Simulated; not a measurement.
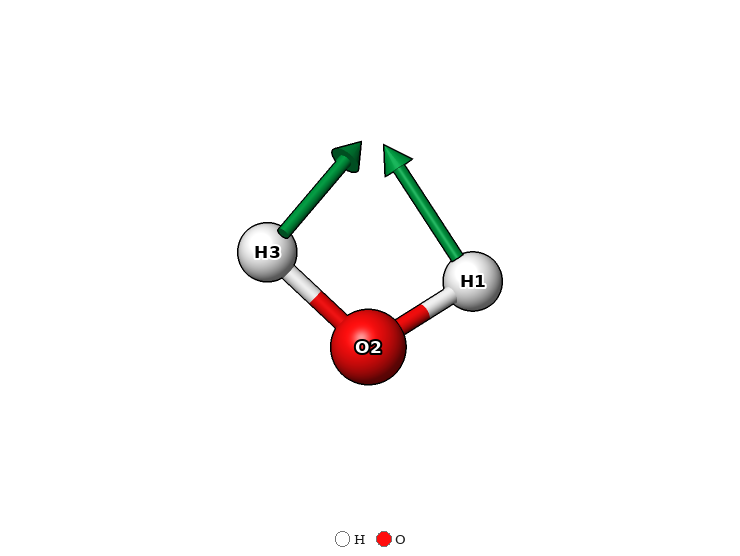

The arrows show one normal mode. Harmonic vibrations computed with RKS PBE0-D4/def2-TZVP at a stationary point of the same level.

What kind of motion is it?

Answer. Mostly H–O–H bending.

At what wavenumber does it lie?

Answer. 1623 cm⁻¹; it is mode 1 of 3 counted from the lowest.

Timing: the PBE0-D4/def2-TZVP vibrational analysis behind this (3 atoms in its input) took 0.65 s (wall time) on 4 threads of AMD EPYC 7R13. The host was shared, so the time is rough. The program was a development build.
